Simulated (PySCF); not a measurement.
## Electronic structure of CH₇F₃O₂Si₃ in real space

Input file:

```
{"job": {"kind": "nmr", "xc": "PBE0", "basis": "pcSseg-1"}, "charge": 0, "multiplicity": 1}
F      0.730868     0.528590     1.923997
C      1.715719     0.497979     1.001940
F      1.467850     1.527625     0.163564
F      2.844452     0.835331     1.664273
Si     1.843293    -1.214091     0.082642
O      0.406157    -1.524852    -0.531731
Si    -1.174500    -1.385216    -0.971050
O     -1.712271     0.092441    -0.687345
Si    -1.950075     1.660569    -0.286668
H      2.155015    -2.193541     1.113747
H      2.813703    -1.010015    -0.983695
H     -1.165368    -1.610244    -2.407702
H     -1.882445    -2.315531    -0.106931
H     -1.766480     1.768831     1.155521
H     -3.335085     1.904152    -0.691683
H     -0.998431     2.446917    -1.064573
```

Launched as:

```sh
OMP_NUM_THREADS=1 python probes_run.py task.json out
```

Geometry: GFN2-xTB.

Computed with PBE0/pcSseg-1, SCF density, gas phase, non-relativistic in PySCF.

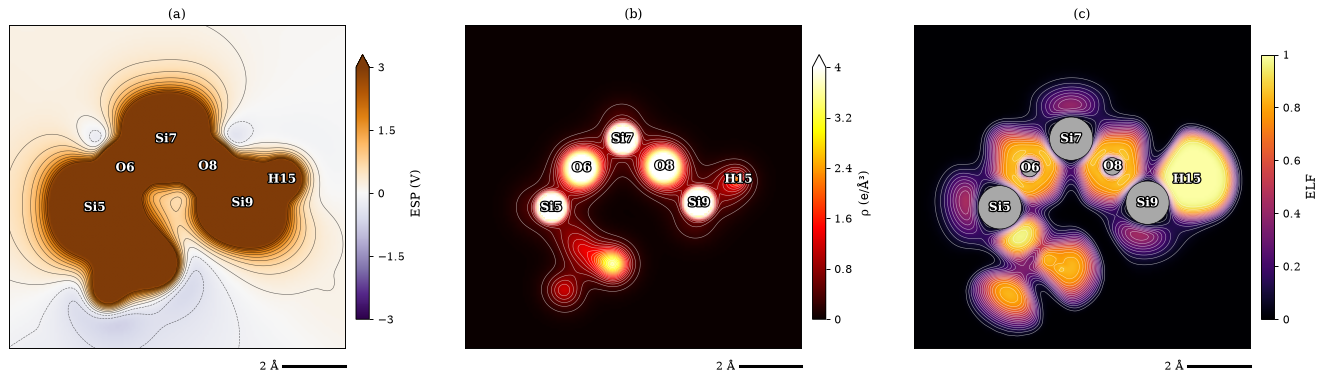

Figure 1. (a) molecular electrostatic potential; (b) electron density; (c) electron localisation function on the plane of atoms Si7, O8 and Si9. Grey discs cover the atomic cores in the ELF map.

Q: Describe what can be read from this map.

A: Atoms in the plane: Si, O and H.
Si–O (1.59 Å): the density is about 1.2 e/Å³ at the midpoint; the ELF peaks at about 0.85 between the atoms (a polar covalent bond).
Si–H (1.46 Å): ρ at the midpoint is about 0.82 e/Å³; the ELF climbs to about 1 towards the hydrogen, as it does in any bond to H.
Si–O (1.64 Å): ρ at the midpoint is about 1.1 e/Å³; the ELF peaks at about 0.85 between the atoms; a polar covalent bond.
The ELF also peaks beside F4, O6 and O8, away from the bonds: lone-pair regions.
In this plane, outside the dense part of the molecule, the potential is most negative (−0.7 V) near F4, which lies off the plane.

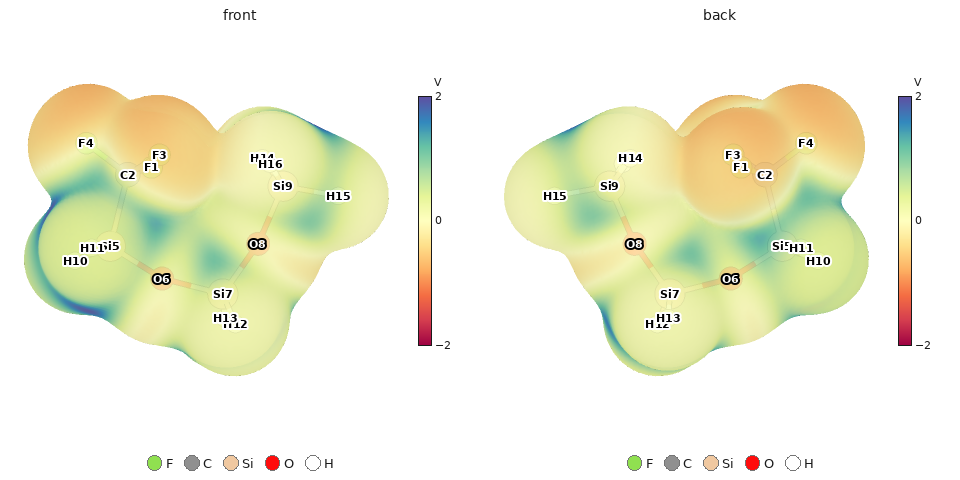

Figure 2. The molecular electrostatic potential painted on the density surface at 0.002 e/bohr³, seen from the front and from behind; red is negative and blue positive.

Q: Which sites attract a positive test charge, and which a negative one?

A: A positive charge is drawn to the negative regions and a negative charge to the positive ones. The most negative region (about −0.7 V) lies over F1 and F4, the most positive (about +1.9 V) over Si5 and Si9.

Timing: the PBE0/pcSseg-1 NMR shielding run behind this (16 atoms in its input) took 88 s of wall time on one thread of Arm Neoverse N1, with a peak memory of 0.94 GiB. The host was shared, so the time is rough.
